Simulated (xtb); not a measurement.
BSiN2H6F (charge +1): property calculation

- system: BSiN2H6F, charge +1, multiplicity 2
- method: GFN1-xTB (xtb 6.7.1)

The geometry was optimised with GFN2-xTB.

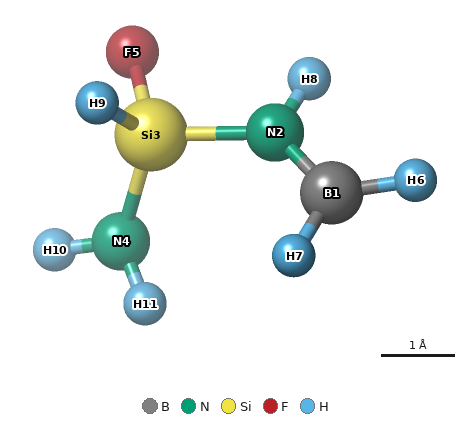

Fig. 1: The structure as given in the input (ball-and-stick view, seen at a tilt; atoms are numbered from 1 in the order of the input). Bond lengths as drawn: B–H 1.17 Å, B–N 1.39 Å, F–Si 1.61 Å, H–N 1.01 Å, H–Si 1.46 Å and N–Si 1.71 to 1.73 Å.

**The input (mol.json)**
```
{
 "schema_name": "qcschema_molecule",
 "schema_version": 2,
 "symbols": [
  "B",
  "N",
  "Si",
  "N",
  "F",
  "H",
  "H",
  "H",
  "H",
  "H",
  "H"
 ],
 "geometry": [
  -0.50538458,
  1.39049639,
  -3.29242069,
  0.14681282,
  1.83461037,
  -0.78403225,
  1.15114179,
  -0.26424229,
  1.52521496,
  -1.18297989,
  -2.43342301,
  2.08034658,
  1.34918886,
  1.39262233,
  4.07132423,
  -1.15647648,
  3.06742423,
  -4.58407874,
  -0.38148846,
  -0.68447203,
  -4.05785237,
  0.03894159,
  3.63890576,
  -0.17146808,
  3.71829693,
  -1.14146639,
  1.05764192,
  -1.06865524,
  -3.58554178,
  3.59020563,
  -1.98580736,
  -3.32262797,
  0.60442701
 ],
 "molecular_charge": 1,
 "molecular_multiplicity": 2
}
```

**File xcontrol**
```
$scc
   broydamp=0.6
$end
```

Run as:
```bash
xtb mol.json --gfn 1 --fod -I xcontrol > out.txt
```

**Log**
```
* xtb version 6.7.1
   ID    Z sym.   atoms
    1    5 B      1
    2    7 N      2, 4
    3   14 Si     3
    4    9 F      5
    5    1 H      6-11

           -------------------------------------------------
          |                Calculation Setup                |
           -------------------------------------------------

          program call               : xtb mol.json --gfn 1 --fod -I xcontrol
          coordinate file            : mol.json
          omp threads                :                     1

           -------------------------------------------------
          |                 G F N 1 - x T B                 |
           -------------------------------------------------

      * Hamiltonian:
        H0-scaling (s, p, d)           1.850000    2.250000    2.000000
        zeta-weighting                 0.000000
      * Dispersion:
        s8                             2.400000
        a1                             0.630000
        a2                             5.000000
        s9                             0.000000
      * Repulsion:
        kExp                           1.500000
        rExp                           1.000000
      * Coulomb:
        alpha                          2.000000
        third order                    atomic
        anisotropic                    false
      * Halogen bond correction:
        rad-scale                      1.300000
        damping                        0.440000

          ...................................................
          :                      SETUP                      :
          :.................................................:
          :  # basis functions                  38          :
          :  # atomic orbitals                  37          :
          :  # shells                           23          :
          :  # electrons                        29          :
          :  # halogen bonds                     0          :
          :  max. iterations                   250          :
          :  Hamiltonian                  GFN1-xTB          :
          :  restarted?                      false          :
          :  GBSA solvation                  false          :
          :  PC potential                    false          :
          :  electronic temp.         5000.0000000     K    :
          :  accuracy                    1.0000000          :
          :  -> integral cutoff          0.2500000E+02      :
          :  -> integral neglect         0.1000000E-07      :
          :  -> SCF convergence          0.1000000E-05 Eh   :
          :  -> wf. convergence          0.2000000E-04 e    :
          :  Broyden damping             0.6000000          :
          :  net charge                          1          :
          :  unpaired electrons                  0          :
          ...................................................

 iter      E             dE          RMSdq      gap      omega  full diag
   1    -17.7907996 -0.177908E+02  0.715E+00    5.26       0.0  T
   2    -17.7878344  0.296520E-02  0.360E+00    5.40       1.0  T
   3    -17.6574384  0.130396E+00  0.341E+00    2.77       1.0  T
   4    -17.8278379 -0.170400E+00  0.937E-01    5.54       1.0  T
   5    -17.8424041 -0.145662E-01  0.324E-01    5.32       1.0  T
   6    -17.8439043 -0.150012E-02  0.598E-02    5.36       1.0  T
   7    -17.8439307 -0.264549E-04  0.378E-02    5.35       1.0  T
   8    -17.8439699 -0.391721E-04  0.140E-02    5.36       2.2  T
   9    -17.8439744 -0.451657E-05  0.316E-03    5.35       9.6  T
  10    -17.8439745 -0.104191E-06  0.524E-04    5.35      57.5  T
  11    -17.8439745 -0.326262E-08  0.179E-04    5.35     168.3  T
  12    -17.8439745 -0.251298E-09  0.529E-05    5.35     570.4  T

   *** convergence criteria satisfied after 12 iterations ***

         #    Occupation            Energy/Eh            Energy/eV
      -------------------------------------------------------------
         1        2.0000           -1.0149289             -27.6176
       ...           ...                  ...                  ...
         9        1.9972           -0.7198128             -19.5871
        10        1.9920           -0.7031460             -19.1336
        11        1.9743           -0.6844455             -18.6247
        12        1.9449           -0.6718980             -18.2833
        13        1.8424           -0.6534531             -17.7814
        14        1.6918           -0.6397326             -17.4080
        15        1.5595           -0.6307474             -17.1635 (HOMO)
        16        0.0028           -0.4339896             -11.8095 (LUMO)
        17        0.0000           -0.3475319              -9.4568
        18        0.0000           -0.3297463              -8.9729
        19        0.0000           -0.2866402              -7.7999
        20                         -0.2697469              -7.3402
       ...                                ...                  ...
        37                          1.1727205              31.9113
      -------------------------------------------------------------
                  HL-Gap            0.1967579 Eh            5.3541 eV
             Fermi-level           -0.5770247 Eh          -15.7016 eV

 SCC (total)                   0 d,  0 h,  0 min,  0.006 sec
 SCC setup                      ...        0 min,  0.000 sec (  1.086%)
 Dispersion                     ...        0 min,  0.000 sec (  0.565%)
 classical contributions        ...        0 min,  0.000 sec (  0.299%)
 integral evaluation            ...        0 min,  0.001 sec ( 20.941%)
 iterations                     ...        0 min,  0.002 sec ( 32.277%)
 molecular gradient             ...        0 min,  0.002 sec ( 42.983%)
 printout                       ...        0 min,  0.000 sec (  1.722%)

         :::::::::::::::::::::::::::::::::::::::::::::::::::::
         ::                     SUMMARY                     ::
         :::::::::::::::::::::::::::::::::::::::::::::::::::::
         :: total energy             -17.686077078535 Eh    ::
         :: gradient norm              0.053976675995 Eh/a0 ::
         :: HOMO-LUMO gap              5.354054501726 eV    ::
         ::.................................................::
         :: SCC energy               -17.843974525530 Eh    ::
         :: -> electrostatic           0.111468935964 Eh    ::
         :: repulsion energy           0.161306278406 Eh    ::
         :: dispersion energy         -0.003408831412 Eh    ::
         :: halogen bond corr.         0.000000000000 Eh    ::
         :: add. restraining           0.000000000000 Eh    ::
         :: total charge               1.000000000000 e     ::
         :::::::::::::::::::::::::::::::::::::::::::::::::::::

           -------------------------------------------------
          |                Property Printout                |
           -------------------------------------------------

    * Orbital Energies and Occupations

         #    Occupation            Energy/Eh            Energy/eV
      -------------------------------------------------------------
         1        2.0000           -1.0149289             -27.6176
       ...           ...                  ...                  ...
         3        2.0000           -0.9463191             -25.7507
         4        2.0000           -0.7919725             -21.5507
         5        1.9999           -0.7722445             -21.0138
         6        1.9997           -0.7569302             -20.5971
         7        1.9980           -0.7249661             -19.7273
         8        1.9976           -0.7224783             -19.6596
         9        1.9972           -0.7198128             -19.5871
        10        1.9920           -0.7031460             -19.1336
        11        1.9743           -0.6844455             -18.6247
        12        1.9449           -0.6718980             -18.2833
        13        1.8424           -0.6534531             -17.7814
        14        1.6918           -0.6397326             -17.4080
        15        1.5595           -0.6307474             -17.1635 (HOMO)
        16        0.0028           -0.4339896             -11.8095 (LUMO)
        17        0.0000           -0.3475319              -9.4568
        18        0.0000           -0.3297463              -8.9729
        19        0.0000           -0.2866402              -7.7999
        20                         -0.2697469              -7.3402
        21                         -0.2593539              -7.0574
        22                         -0.2422836              -6.5929
        23                         -0.2366203              -6.4388
        24                         -0.2319774              -6.3124
        25                         -0.1977286              -5.3805
        26                         -0.0920221              -2.5040
       ...                                ...                  ...
        37                          1.1727205              31.9113
      -------------------------------------------------------------
                  HL-Gap            0.1967579 Eh            5.3541 eV
             Fermi-level           -0.5770247 Eh          -15.7016 eV

  Mulliken/CM5 charges         n(s)   n(p)   n(d)
     1B     0.35455  0.13429   0.946  1.700  0.000
     2N    -0.32517 -0.57737   1.478  3.847  0.000
     3Si    0.59995  0.54335   1.070  1.306  1.024
     4N    -0.33270 -0.74797   1.461  3.872  0.000
     5F    -0.18769 -0.16545   1.757  5.431  0.000
     6H     0.03031  0.14512   0.970  0.000  0.000
     7H     0.00012  0.11714   1.000  0.000  0.000
     8H     0.27447  0.48118   0.726  0.000  0.000
     9H     0.05838  0.15141   0.942  0.000  0.000
    10H     0.27335  0.46775   0.727  0.000  0.000
    11H     0.25442  0.45057   0.746  0.000  0.000

NFOD :     1.0056

 Loewdin FODpop      n(s)   n(p)   n(d)
     1B     0.1514   0.001  0.150  0.000
     2N     0.1681   0.001  0.167  0.000
     3Si    0.1203   0.003  0.042  0.076
     4N     0.2808   0.002  0.279  0.000
     5F     0.0210   0.000  0.021  0.000
     6H     0.1020   0.102  0.000  0.000
     7H     0.0855   0.085  0.000  0.000
     8H     0.0150   0.015  0.000  0.000
     9H     0.0577   0.058  0.000  0.000
    10H     0.0023   0.002  0.000  0.000
    11H     0.0015   0.002  0.000  0.000

Wiberg/Mayer (AO) data.
largest (>0.10) Wiberg bond orders for each atom

 ---------------------------------------------------------------------------
     #   Z sym  total        # sym  WBO       # sym  WBO       # sym  WBO
 ---------------------------------------------------------------------------
     1   5 B    3.063 --     2 N    1.276     7 H    0.848     6 H    0.830
     2   7 N    3.217 --     1 B    1.276     3 Si   1.027     8 H    0.859
     3  14 Si   4.535 --     5 F    1.297     4 N    1.173     2 N    1.027
                             9 H    0.845
     4   7 N    3.009 --     3 Si   1.173    11 H    0.895    10 H    0.881
     5   9 F    1.353 --     3 Si   1.297
     6   1 H    0.862 --     1 B    0.830
     7   1 H    0.879 --     1 B    0.848
     8   1 H    0.915 --     2 N    0.859
     9   1 H    0.902 --     3 Si   0.845
    10   1 H    0.921 --     4 N    0.881
    11   1 H    0.934 --     4 N    0.895
 ---------------------------------------------------------------------------

Topologies differ in total number of bonds
Writing topology from bond orders to xtbtopo.mol

 dipole moment from electron density (au)
     X       Y       Z
  -0.1319  -0.6198  -0.4592  total (Debye):    1.989

 cube_pthr     :   0.050
 cube_step     :   0.400
 cube_boundoffset     :   3.000
 non-zero P (%):   1.754   nmat:      13
 Grid Boundaries (x y z) :
   6.7182969300000002        6.6389057600000001        7.0713242300000001
  -4.9858073599999999       -6.5855417799999998       -7.5840787399999998
 Total # of points       37740
 writing fod.cub
 N    (numint) :  0.422
cpu  time for cube

           -------------------------------------------------
          | TOTAL ENERGY              -17.686077078535 Eh   |
          | GRADIENT NORM               0.053976675995 Eh/α |
          | HOMO-LUMO GAP               5.354054501726 eV   |
           -------------------------------------------------

------------------------------------------------------------------------
------------------------------------------------------------------------
 total:
 *  cpu-time:     0 d,  0 h,  0 min,  0.057 sec
 * ratio c/w:     1.000 speedup
 SCF:
 *  cpu-time:     0 d,  0 h,  0 min,  0.006 sec
 * ratio c/w:     0.999 speedup
```

**File fod**
```
0.15142891
    0.16805614
    0.12028793
    0.28078441
    0.02095064
    0.10200870
    0.08549316
    0.01500005
    0.05768010
    0.00234985
    0.00154611
```

**Standard error**
```
normal termination of xtb
```

**Results in brief**

| quantity | value |
| --- | --- |
| outcome | converged |
| electrons treated | 29 |
| total energy | −17.686077 hartree |
| dispersion energy | −0.003409 hartree |
| basis functions | 38 |
| hardware | 1 thread of AMD EPYC (Zen 5), 16 GiB of memory available, shared host |
| peak memory | 0.07 GiB |

**Notes**

Settings chosen away from the usual ones: method = gfn1-xtb; task = fod; x = {"broyden_damping": 0.6}; geo = {"prev": 1}; partner = cation.
